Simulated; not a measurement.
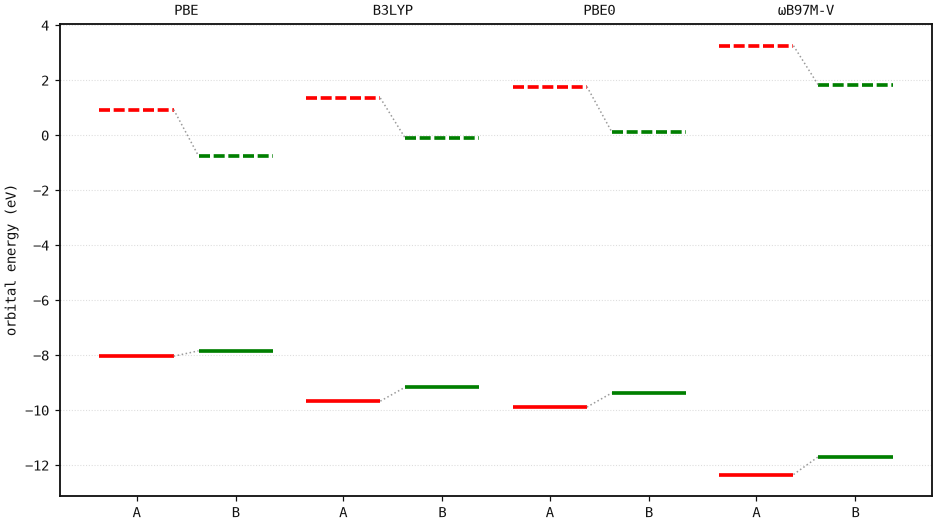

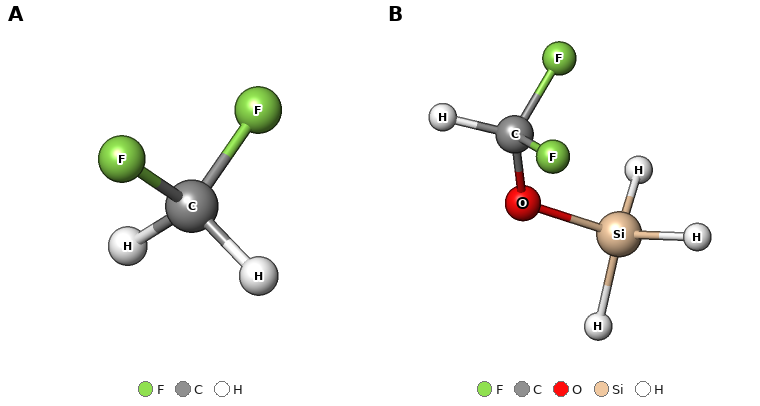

One change: A, CH₂F₂ (SMILES FCF), becomes B, CH₄F₂OSi (SMILES FC(F)O[SiH3]). H on C is replaced by SiH₃O (bound through O). HOMO (solid) and LUMO (dashed) computed in def2-TZVPP at PBE0-D4/def2-TZVP geometries, both minima by their frequencies, gas phase. Empty levels above zero depend strongly on the basis.

### What does the change do to HOMO and LUMO?

PBE: the HOMO rises by 0.19 eV, the LUMO falls by 1.68 eV, and the separation goes from 8.97 to 7.09 eV. B3LYP: the HOMO rises by 0.51 eV, the LUMO falls by 1.45 eV, and the separation goes from 11.03 to 9.07 eV. PBE0: the HOMO rises by 0.51 eV, the LUMO falls by 1.64 eV, and the separation goes from 11.66 to 9.50 eV. ωB97M-V: the HOMO rises by 0.65 eV, the LUMO falls by 1.43 eV, and the separation goes from 15.60 to 13.52 eV.

### Do the functionals agree on the effect?

They agree on the direction for both levels; the HOMO shift lies between 0.19 and 0.65 eV and the LUMO shift between −1.68 and −1.43 eV, while the separations themselves differ by up to 6.6 eV between functionals.

Caveats: one conformer of each flexible molecule.
